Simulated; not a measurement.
## Ba on Au(111): change of the work function

How does Ba on the fcc site change the work function of Au(111) as the layer fills?

Method: plane-wave DFT, PBE, built-in PAW.

### Step 1. Starting point

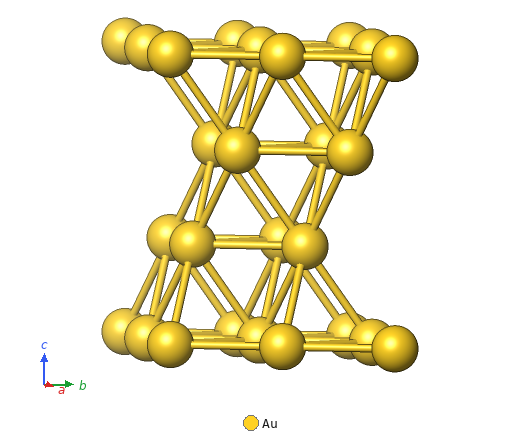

The cell as given, from the side, with the c axis up (gold yellow). 2×2×1 cells are drawn. Some periodic images of atoms are drawn too.

The cell holds 4 atoms: 4 Au. Its edges and angles: a = 2.885 Å, b = 2.885 Å, c = 25.067 Å, α = 90.0°, β = 90.0°, γ = 60.0°. Vacuum lies along c.

### Step 2. The clean slab

The bare slab comes first, as the zero from which every change is counted. The two lowest layers are held at bulk places and the upper ones relax. The dipole correction removes the false field that a one-sided slab makes across the periodic vacuum, so each face gets a flat vacuum level of its own.

input.yaml

```yaml
crystal:
  lattice:
    - [2.8849956672, 0.0, 0.0]
    - [1.4424978336, 2.4984795376, 0.0]
    - [0.0, 0.0, 25.0667672949]
  atoms:
    - { symbol: Au, position: [0.0, 0.0, 0.3590411118] }
    - { symbol: Au, position: [0.3333333333, 0.3333333333, 0.4530137039] }
    - { symbol: Au, position: [0.6666666667, 0.6666666667, 0.5469862961] }
    - { symbol: Au, position: [0.0, 0.0, 0.6409588882] }
kpoints:
  mp_grid: { grid: [12, 12, 1] }
hamiltonian:
  xc: pbe
scf:
  occupations: { method: fermi_dirac, width: 0.1 }
  convergence: { dr2_threshold: 1.0e-08 }
efield:
  axis: 3
  dipole_correction: true
  ramp_position: 0.97
  ramp_width: 0.06
relax:
  f_tol: 0.02
  max_steps: 60
  constraints: [{ sites: [0, 1] }]
output:
  write_potential: true
  write_density: true
  volumetric_format: npy
```

The run is started by

```console
> dft run input.yaml --threads 4 --pin off --max-ram 16384MiB --backend cpu --events-out ev --progress --plain --runs-dir out
```

Numbers of over 12 decimals in the logs are rounded to 6 here.

The program printed:

```text
Engine: dft, aarch64-unknown-linux-gnu
Pseudopotentials: kind: paw
Pseudopotential: Au, paw, valence charge 19, recommended cutoff 420 eV (normal), Au.paw
Functional definition: PBE
  parameter kappa = 0.804
  parameter beta = 0.066725
  exchange = pbe_x(kappa = kappa, mu = beta*pi^2/3)
  correlation = pbe_c(beta = beta)
Crystal: 4 atoms, lattice volume = 180.684 Å³
Basis set: ecut = 420 eV, 3551 PW (Γ), exchange–correlation on 40×40×360 points (8 copies of the dense FFT grid, shifted against one another)
Bands: 46, of which v1, the nominal top of the filled ones, is band 38 counted from 1 (37 counted from 0)
Symmetry: 6 space group operations
k-points: 19 of 144 (time reversal used)
Non-local potential: Au, projectors of the file, l = 0: 3, l = 1: 2, l = 2: 2, l = 3: 1
PAW form: soft (Blöchl's): semilocal exchange-correlation on the pseudo side does not see the compensation charge
PAW one-centre angular grid: Au, 590 points (default); XC on 64 Gauss nodes
Initial density: superposition of atomic densities (neutral atoms: chi_scale 0, normalization atom), corrected by the library's trained network
Initial wavefunctions: pseudopotential atomic-orbital guess
Functional: x = pbe(κ = 0.804, μ = 0.219515), c = pbe(β = 0.066725)
SCF iter   1: F=—  HF=-52596.643584 eV  |F-HF|=—  |Δ(HF+E_count)|=         —  Δρ=2.65e-3  dr2=1.90e-1  ethr=1.77e-3  p=0.000 e·Å  D=2.37e-14 V/Å  ΔV_dip=-0.00 eV  dr2_dipole=3.35e-8  V_vac-E_F(+/−)=4.66/4.66 eV  ⟨swp⟩=8.5  Hψ=3805  notcnv=0  defer=13
efield: sawtooth ramp at fractional position 0.9700 (set: `efield.ramp_position`, or a place that a band, a saddle search or an elastic batch's reference lends), width 0.0600; the density the first Hamiltonian is built on has a dipole p = 0.000 e·Å; the dipole correction subtracts the counter field D = 2.37e-14 V/Å, which shifts the + side's vacuum level by -0.00 eV against the − side's; the planar-averaged density in the ramp window peaks in size at 8.1e-6 e/Å³
preconditioner: auto → LDOS  [metal: Δε(μ)=0.172 eV  Ē_g=9.110 eV  σ=0.100 eV  W_gap=0.38  n_scr=18 (ndim 8)  ℏωp=18.3 eV  f_vac=0.579  D(μ)=1.84/eV (n_scr^D=10)  β→1.0]
SCF iter   2: F=—  HF=-52596.644385 eV  |F-HF|=—  |Δ(HF+E_count)|=   8.01e-4  Δρ=2.54e-3  dr2=2.99e-2  ethr=2.50e-4  p=-0.000 e·Å  D=-4.26e-5 V/Å  ΔV_dip=0.00 eV  dr2_dipole=1.06e-8  V_vac-E_F(+/−)=5.15/5.15 eV  ⟨swp⟩=2.2  Hψ=1469  notcnv=0  defer=30
SCF iter   3: F=—  HF=-52596.638968 eV  |F-HF|=—  |Δ(HF+E_count)|=   5.42e-3  Δρ=5.04e-4  dr2=1.80e-3  ethr=3.94e-5  p=-0.000 e·Å  D=-1.46e-5 V/Å  ΔV_dip=0.00 eV  dr2_dipole=1.40e-8  V_vac-E_F(+/−)=5.06/5.05 eV  ⟨swp⟩=2.0  Hψ=1309  notcnv=0  defer=30
SCF iter   4: F=—  HF=-52596.638909 eV  |F-HF|=—  |Δ(HF+E_count)|=   5.84e-5  Δρ=2.39e-4  dr2=4.64e-4  ethr=2.37e-6  p=-0.000 e·Å  D=-5.95e-6 V/Å  ΔV_dip=0.00 eV  dr2_dipole=7.80e-11  V_vac-E_F(+/−)=5.08/5.08 eV  ⟨swp⟩=2.3  Hψ=1444  notcnv=0  defer=30
SCF iter   5: F=—  HF=-52596.638839 eV  |F-HF|=—  |Δ(HF+E_count)|=   7.03e-5  Δρ=6.27e-5  dr2=1.28e-5  ethr=6.10e-7  p=-0.000 e·Å  D=-2.82e-6 V/Å  ΔV_dip=0.00 eV  dr2_dipole=2.92e-11  V_vac-E_F(+/−)=5.09/5.09 eV  ⟨swp⟩=2.1  Hψ=1264  notcnv=0  defer=30
SCF iter   6: F=—  HF=-52596.638844 eV  |F-HF|=—  |Δ(HF+E_count)|=   5.10e-6  Δρ=1.93e-5  dr2=5.64e-7  ethr=1.69e-8  p=-0.000 e·Å  D=-1.44e-6 V/Å  ΔV_dip=0.00 eV  dr2_dipole=5.84e-11  V_vac-E_F(+/−)=5.09/5.09 eV  ⟨swp⟩=3.1  Hψ=1625  notcnv=0  defer=30
SCF iter   7: F=—  HF=-52596.638889 eV  |F-HF|=—  |Δ(HF+E_count)|=   4.47e-5  Δρ=6.30e-6  dr2=5.34e-8  ethr=7.43e-10  p=-0.000 e·Å  D=-6.30e-7 V/Å  ΔV_dip=0.00 eV  dr2_dipole=1.48e-11  V_vac-E_F(+/−)=5.09/5.09 eV  ⟨swp⟩=2.1  Hψ=1289  notcnv=0  defer=30
SCF iter   8: F=-52596.638889 eV  HF=-52596.638889 eV  |F-HF|=8.84e-9  |Δ(HF+E_count)|=   2.57e-7  Δρ=1.33e-6  dr2=2.77e-9  ethr=1.32e-11  p=-0.000 e·Å  D=-8.92e-8 V/Å  ΔV_dip=0.00 eV  dr2_dipole=6.00e-13  V_vac-E_F(+/−)=5.09/5.09 eV  ⟨swp⟩=10.5  Hψ=6252  notcnv=0
SCF 1 converged in 8 iterations: F = -52596.638889 eV  dr2 = 2.77e-9
  greatest PAW one-centre occupation: 1.000 electrons in one spin orbital (limit 2), on the Au atom at site 0 (counted from 0), in its partial waves of l = 0
relax step   1: F+E_penalty+E_count = -52596.63888925 eV  Δ(F+E_penalty+E_count) = +0.000e0 eV  max|allowed force component| = 4.529e-1 eV/Å  Δτ_max = 0.0000 Å  (8 SCF iters, accepted)
Initial density: handed on by an earlier stage of this run
Initial wavefunctions: those handed on with the density
iter 1 solved again at ethr=6.60e-5 eV; its pass at ethr=3.10e-3 eV (dr2=5.02e-2 eV) is discarded
SCF iter   1: F=—  HF=-52596.690389 eV  |F-HF|=—  |Δ(HF+E_count)|=         —  Δρ=5.26e-3  dr2=5.37e-2  ethr=6.60e-5  p=0.000 e·Å  D=2.11e-6 V/Å  ΔV_dip=-0.00 eV  dr2_dipole=6.16e-4  V_vac-E_F(+/−)=5.11/5.11 eV  ⟨swp⟩=2.0  Hψ=3735  notcnv=0  defer=19
efield: sawtooth ramp at fractional position 0.9700 (set: `efield.ramp_position`, or a place that a band, a saddle search or an elastic batch's reference lends), width 0.0600; the density the first Hamiltonian is built on has a dipole p = 0.000 e·Å; the dipole correction subtracts the counter field D = 2.11e-6 V/Å, which shifts the + side's vacuum level by -0.00 eV against the − side's; the planar-averaged density in the ramp window peaks in size at 1.2e-5 e/Å³
preconditioner: auto → LDOS  [metal: Δε(μ)=0.042 eV  Ē_g=9.104 eV  σ=0.100 eV  W_gap=0.10  n_scr=18 (ndim 8)  ℏωp=18.3 eV  f_vac=0.572  D(μ)=2.06/eV (n_scr^D=10)  β→1.0]
SCF iter   2: F=—  HF=-52596.694778 eV  |F-HF|=—  |Δ(HF+E_count)|=   4.39e-3  Δρ=3.93e-3  dr2=9.20e-2  ethr=6.60e-5  p=0.004 e·Å  D=3.99e-3 V/Å  ΔV_dip=-0.10 eV  dr2_dipole=1.25e-2  V_vac-E_F(+/−)=4.99/5.09 eV  ⟨swp⟩=2.4  Hψ=1486  notcnv=0  defer=19
SCF iter   3: F=—  HF=-52596.676926 eV  |F-HF|=—  |Δ(HF+E_count)|=   1.79e-2  Δρ=6.43e-4  dr2=3.08e-3  ethr=6.60e-5  p=-0.002 e·Å  D=-1.74e-3 V/Å  ΔV_dip=0.04 eV  dr2_dipole=9.43e-4  V_vac-E_F(+/−)=5.14/5.10 eV  ⟨swp⟩=2.1  Hψ=1442  notcnv=0  defer=19
SCF iter   4: F=—  HF=-52596.676902 eV  |F-HF|=—  |Δ(HF+E_count)|=   2.43e-5  Δρ=3.74e-4  dr2=7.20e-4  ethr=4.05e-6  p=-0.002 e·Å  D=-2.42e-3 V/Å  ΔV_dip=0.06 eV  dr2_dipole=5.96e-5  V_vac-E_F(+/−)=5.15/5.09 eV  ⟨swp⟩=2.1  Hψ=1311  notcnv=0  defer=22
SCF iter   5: F=—  HF=-52596.676753 eV  |F-HF|=—  |Δ(HF+E_count)|=   1.49e-4  Δρ=7.00e-5  dr2=3.56e-5  ethr=9.47e-7  p=-0.003 e·Å  D=-3.00e-3 V/Å  ΔV_dip=0.08 eV  dr2_dipole=5.36e-6  V_vac-E_F(+/−)=5.17/5.09 eV  ⟨swp⟩=2.1  Hψ=1300  notcnv=0  defer=22
[...]
efield: sawtooth ramp at fractional position 0.9700 (set: `efield.ramp_position`, or a place that a band, a saddle search or an elastic batch's reference lends), width 0.0600; the density the first Hamiltonian is built on has a dipole p = -0.003 e·Å; the dipole correction subtracts the counter field D = -2.99e-3 V/Å, which shifts the + side's vacuum level by +0.08 eV against the − side's; the planar-averaged density in the ramp window peaks in size at 1.1e-5 e/Å³
preconditioner: auto → LDOS  [metal: Δε(μ)=0.030 eV  Ē_g=9.090 eV  σ=0.100 eV  W_gap=0.07  n_scr=18 (ndim 8)  ℏωp=18.3 eV  f_vac=0.571  D(μ)=2.08/eV (n_scr^D=10)  β→1.0]
SCF iter   2: F=—  HF=-52596.680183 eV  |F-HF|=—  |Δ(HF+E_count)|=   3.19e-5  Δρ=1.03e-3  dr2=4.91e-3  ethr=7.51e-6  p=-0.001 e·Å  D=-1.07e-3 V/Å  ΔV_dip=0.03 eV  dr2_dipole=1.07e-3  V_vac-E_F(+/−)=5.12/5.09 eV  ⟨swp⟩=2.3  Hψ=1669  notcnv=0  defer=32
SCF iter   3: F=—  HF=-52596.679185 eV  |F-HF|=—  |Δ(HF+E_count)|=   9.98e-4  Δρ=1.75e-4  dr2=8.20e-5  ethr=6.46e-6  p=-0.003 e·Å  D=-2.60e-3 V/Å  ΔV_dip=0.07 eV  dr2_dipole=9.63e-6  V_vac-E_F(+/−)=5.16/5.09 eV  ⟨swp⟩=2.0  Hψ=1319  notcnv=0  defer=32
SCF iter   4: F=—  HF=-52596.679167 eV  |F-HF|=—  |Δ(HF+E_count)|=   1.78e-5  Δρ=6.40e-5  dr2=1.93e-5  ethr=1.08e-7  p=-0.003 e·Å  D=-2.59e-3 V/Å  ΔV_dip=0.06 eV  dr2_dipole=7.14e-6  V_vac-E_F(+/−)=5.15/5.09 eV  ⟨swp⟩=3.1  Hψ=1610  notcnv=0  defer=32
SCF iter   5: F=—  HF=-52596.679194 eV  |F-HF|=—  |Δ(HF+E_count)|=   2.68e-5  Δρ=3.22e-5  dr2=5.78e-6  ethr=2.54e-8  p=-0.003 e·Å  D=-2.71e-3 V/Å  ΔV_dip=0.07 eV  dr2_dipole=1.92e-6  V_vac-E_F(+/−)=5.16/5.09 eV  ⟨swp⟩=2.3  Hψ=1097  notcnv=0  defer=32
SCF iter   6: F=—  HF=-52596.679242 eV  |F-HF|=—  |Δ(HF+E_count)|=   4.82e-5  Δρ=7.79e-6  dr2=3.31e-7  ethr=7.61e-9  p=-0.003 e·Å  D=-2.76e-3 V/Å  ΔV_dip=0.07 eV  dr2_dipole=1.31e-7  V_vac-E_F(+/−)=5.16/5.09 eV  ⟨swp⟩=2.6  Hψ=1366  notcnv=0  defer=32
SCF iter   7: F=-52596.679242 eV  HF=-52596.679242 eV  |F-HF|=2.74e-8  |Δ(HF+E_count)|=   1.23e-9  Δρ=2.02e-6  dr2=8.87e-9  ethr=1.32e-11  p=-0.003 e·Å  D=-2.78e-3 V/Å  ΔV_dip=0.07 eV  dr2_dipole=7.36e-10  V_vac-E_F(+/−)=5.16/5.09 eV  ⟨swp⟩=8.9  Hψ=6680  notcnv=0
SCF 3 converged in 7 iterations: F = -52596.679242 eV  dr2 = 8.87e-9
relax step   3: F+E_penalty+E_count = -52596.67924179 eV  Δ(F+E_penalty+E_count) = -2.442e-3 eV  max|allowed force component| = 3.338e-2 eV/Å  Δτ_max = 0.0445 Å  (7 SCF iters, accepted)
SCF iter   1: F=—  HF=-52596.679325 eV  |F-HF|=—  |Δ(HF+E_count)|=         —  Δρ=2.15e-4  dr2=1.30e-4  ethr=1.62e-6  p=-0.003 e·Å  D=-2.78e-3 V/Å  ΔV_dip=0.07 eV  dr2_dipole=2.24e-5  V_vac-E_F(+/−)=5.16/5.09 eV  ⟨swp⟩=3.0  Hψ=1833  notcnv=0  defer=33
efield: sawtooth ramp at fractional position 0.9700 (set: `efield.ramp_position`, or a place that a band, a saddle search or an elastic batch's reference lends), width 0.0600; the density the first Hamiltonian is built on has a dipole p = -0.003 e·Å; the dipole correction subtracts the counter field D = -2.78e-3 V/Å, which shifts the + side's vacuum level by +0.07 eV against the − side's; the planar-averaged density in the ramp window peaks in size at 1.2e-5 e/Å³
preconditioner: auto → LDOS  [metal: Δε(μ)=0.025 eV  Ē_g=9.092 eV  σ=0.100 eV  W_gap=0.06  n_scr=18 (ndim 8)  ℏωp=18.3 eV  f_vac=0.571  D(μ)=2.08/eV (n_scr^D=10)  β→1.0]
SCF iter   2: F=—  HF=-52596.679299 eV  |F-HF|=—  |Δ(HF+E_count)|=   2.61e-5  Δρ=1.39e-4  dr2=8.08e-5  ethr=1.71e-7  p=-0.003 e·Å  D=-3.01e-3 V/Å  ΔV_dip=0.08 eV  dr2_dipole=1.09e-5  V_vac-E_F(+/−)=5.17/5.09 eV  ⟨swp⟩=2.6  Hψ=1757  notcnv=0  defer=33
SCF iter   3: F=—  HF=-52596.679293 eV  |F-HF|=—  |Δ(HF+E_count)|=   5.89e-6  Δρ=2.59e-5  dr2=1.41e-6  ethr=1.06e-7  p=-0.003 e·Å  D=-2.83e-3 V/Å  ΔV_dip=0.07 eV  dr2_dipole=1.27e-7  V_vac-E_F(+/−)=5.16/5.09 eV  ⟨swp⟩=2.0  Hψ=1266  notcnv=0  defer=33
SCF iter   4: F=—  HF=-52596.679345 eV  |F-HF|=—  |Δ(HF+E_count)|=   5.24e-5  Δρ=7.47e-6  dr2=1.30e-7  ethr=1.86e-9  p=-0.003 e·Å  D=-2.85e-3 V/Å  ΔV_dip=0.07 eV  dr2_dipole=3.26e-9  V_vac-E_F(+/−)=5.16/5.09 eV  ⟨swp⟩=2.8  Hψ=1607  notcnv=0  defer=33
SCF iter   5: F=-52596.679345 eV  HF=-52596.679345 eV  |F-HF|=1.63e-8  |Δ(HF+E_count)|=   1.80e-9  Δρ=1.58e-6  dr2=5.83e-9  ethr=1.32e-11  p=-0.003 e·Å  D=-2.84e-3 V/Å  ΔV_dip=0.07 eV  dr2_dipole=1.44e-10  V_vac-E_F(+/−)=5.16/5.09 eV  ⟨swp⟩=8.5  Hψ=6508  notcnv=0
SCF 4 converged in 5 iterations: F = -52596.679345 eV  dr2 = 5.83e-9
relax step   4: F+E_penalty+E_count = -52596.67934504 eV  Δ(F+E_penalty+E_count) = -1.032e-4 eV  max|allowed force component| = 3.321e-4 eV/Å  Δτ_max = 0.0072 Å  (5 SCF iters, accepted)
NSCF: frozen V_eff on 19 k-points
the band table was solved once a step of the walk had ended and its energy, with any forces and stress, was formed, with the checks that follow a solve (4848 applications of the Hamiltonian). They found nothing against the state; the energy, forces and stress were not computed again (output.eigenvalues in the input reference)
WARN: The input density's exchange-correlation potential varies sharply where the density is thin. Do not read a vacuum level from v_tot or v_xc, or from such a field of the output density. On a cell that repeats whose density bears no net charge and no dipole along the vacuum's axis use v_es (v_loc + v_h of the components); under efield.dipole_correction with no amplitude use v_es + v_field, which holds any external [...]
SCF converged after 5 iterations
Free energy (F): -52596.679345 eV
Harris-Foulkes:  -52596.679345 eV  (|F-HF|=1.63e-8)
Internal energy: -52596.616976 eV  (E = F + TS)
E sigma→0 (E₀):  -52596.648161 eV
Entropy (-TS):   -0.062369 eV (-15.592 meV/atom)
Fermi energy:    4.576791 eV
Dipole field:    D = -0.002861 V/Å  (p = -0.002856 e·Å, saw-weighted, corrected)
Work function:   Φ+ = 5.1611 eV   Φ− = 5.0894 eV
Levels:          The Fermi level and band energies are counted from a zero that moves with the ramp; work functions are not
--- Per-component energies (eV) ---
  E_band       = -2028.269013
  E_kinetic    = 2417.174752
  E_local      = -123812.545826  (includes V_loc(G=0)·N_el)
  E_nonlocal   = 297.482365
  E_hartree    = 60807.441548
  E_xc         = -909.996381
  E_vxc        = -1098.008811  (∫ρ·V_xc dr)
  E_paw        = -38827.364877  (= ΣΔE_a)
  E_vpaw       = -1447.265217  (= ΣTr[D̂ρ^β])
  E_aug_tail   = 0.005791  (compensation charges beyond the density's cutoff)
  E_efield     = 0.000004  (sawtooth field / dipole correction)
  E_vefield    = 0.016680  (∫n·V_field dr)
  E_ewald      = 47431.185648
  E_smearing   = -0.062369  (= −TS)
  E_closure    = 0.000000  (closes the sum)
  Σ components = -52596.679345   (vs F -52596.679345, Δ=0.00e0)
--- Forces (eV/Å), atoms counted from 1 ---
  atom   1  Au    -0.00000000     0.00000000    -0.46100368
  atom   2  Au     0.00000000    -0.00000000     0.46099689
  atom   3  Au     0.00000000    -0.00000000    -0.00028474
  atom   4  Au     0.00000000    -0.00000000     0.00033215
  max |Σ_I F_I| component: 4.06e-5 eV/Å
--- Band table (eV; the first three rows and the last of 19) ---
  k-point 0: bands = [... 34 lower, 1.7691, 2.2535, 2.2535, 2.5120, 2.5120, 3.2454, 4.5875, 8.8871, ... 4 higher]
  k-point 1: bands = [... 34 lower, 1.7913, 1.9875, 2.2470, 2.3346, 2.5176, 3.6533, 5.1813, 8.9999, ... 4 higher]
  k-point 2: bands = [... 34 lower, 1.7371, 1.7451, 2.2250, 2.5297, 2.6213, 4.3338, 6.3960, 9.3547, ... 4 higher]
  k-point 18: bands = [... 34 lower, 2.3516, 2.3787, 7.4935, 7.5162, 7.5524, 8.1112, 9.4211, 9.4522, ... 4 higher]
--- Relaxed structure (4 steps of the walk, 4 accepted, 0 SCFs on fresh bases) ---
  F+E_penalty+E_count = -52596.67934504 eV   max|allowed force component| = 3.321e-4 eV/Å
  atoms:
    - { symbol: Au, position: [0.0, 0.0, 0.359041] }
    - { symbol: Au, position: [0.333333, 0.333333, 0.453014] }
    - { symbol: Au, position: [0.666667, 0.666667, 0.550234] }
    - { symbol: Au, position: [1.4451660324752276e-17, 0, 0.649948] }
```

Run time: 13 s. Hardware: 4 threads of Arm Neoverse V1, shared host; peak memory 0.51 GiB.

Relaxation path:

| step | energy less that of the first step (eV) | largest force component (eV/Å) |
| --- | --- | --- |
| 1 | 0.0000 | 0.4529 |
| 2 | -0.0379 | 0.1601 |
| 3 | -0.0404 | 0.0334 |
| 4 | -0.0405 | 0.0003 |

Forces are held to the 6 operations that the run works with; a distortion that breaks them can't arise in this run.

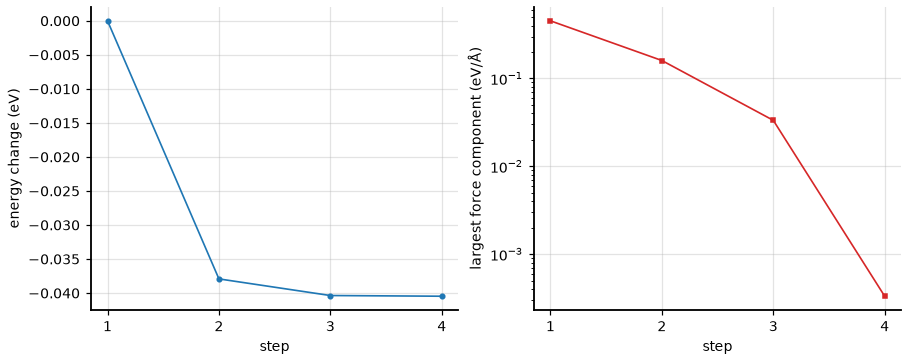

Energy and largest force along the relaxation.

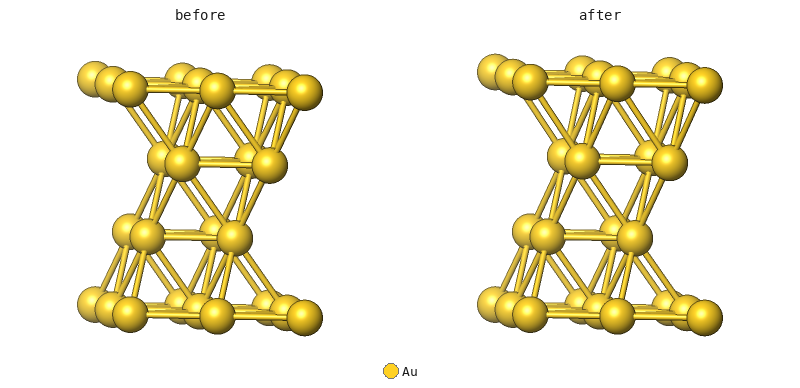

Before and after, at one scale.

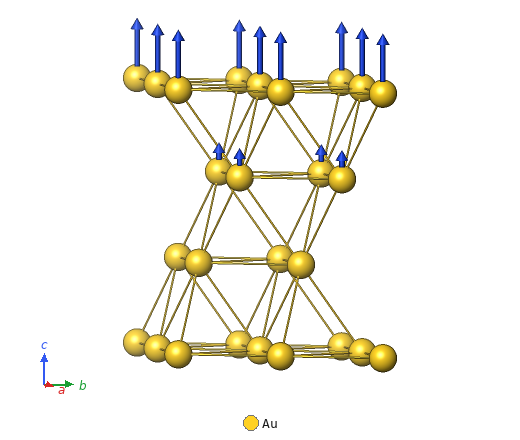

Displacements in the relaxation, exaggerated; the longest in the cell stands for 0.23 Å. 2×2×1 cells are drawn. Some periodic images of atoms are drawn too.

The atoms that moved most (Å):

| atom | dx | dy | dz | length |
| --- | --- | --- | --- | --- |
| Au4 | 0.000 | 0.000 | 0.225 | 0.225 |
| Au3 | 0.000 | 0.000 | 0.081 | 0.081 |

Final coordinates:

```xyz
4
Lattice="2.8850 0.0000 0.0000 1.4425 2.4985 0.0000 0.0000 0.0000 25.0668" Properties=species:S:1:pos:R:3
Au    0.0000    0.0000    9.0000
Au    1.4425    0.8328   11.3556
Au    2.8850    1.6657   13.7926
Au    0.0000    0.0000   16.2921
```

Numbers from this step:

| Quantity | Value |
| --- | --- |
| energy at zero smearing | -52596.6482 eV |
| work function, upper face | 5.161 eV |
| work function, lower face | 5.089 eV |
| dipole along the normal | -0.002856 e·Å |
| step between the vacuum levels | 0.07171 eV |

Running mean over 2.356 Å of the planar mean; the ramp of the sawtooth is left out. Electron's electrostatic potential energy less the Fermi level against z:

| z (Å) | electron's electrostatic potential energy less the Fermi level (eV) |
| --- | --- |
| 4 | 5.09 |
| 5 | 5.09 |
| 6 | 5.03 |
| 7 | 4.02 |
| 8 | -3.47 |
| 9 | -8.30 |
| 10 | -8.66 |
| 11 | -8.73 |
| 12 | -8.28 |
| 13 | -8.13 |
| 14 | -8.47 |
| 15 | -7.31 |
| 16 | -8.13 |
| 17 | -5.77 |
| 18 | 2.69 |
| 19 | 5.02 |
| 20 | 5.15 |
| 21 | 5.16 |
| 22 | 5.16 |

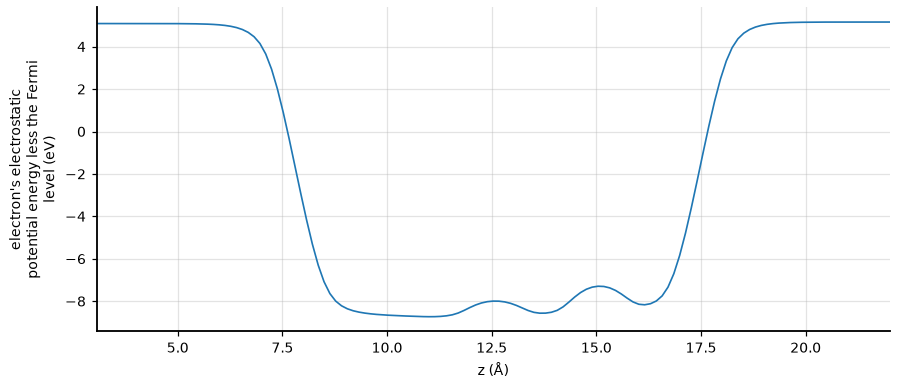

Electron's electrostatic potential energy less the Fermi level against z.

The relaxation took 4 steps and lowered the energy by 0.040 eV; the largest force on the free atoms ends at 3.3e-4 eV/Å.

The work function of the upper face is 5.16 eV.

[end of part 1 of 4]

[Logs are printed without paths, hosts, clocks, repeated set-up lines and the standing remarks that a program may print on its own settings, such as how far it seeks lower states.]

[Hosts, paths, dates, database ids (printed as entryN), source tags and the programs' standing remarks are cut or masked in the printed files.]

[Maps of the electrostatic potential energy from the program leave out the sawtooth potential of an applied field or a dipole correction, so their vacuum need not be flat; planar profiles and work functions include it.]
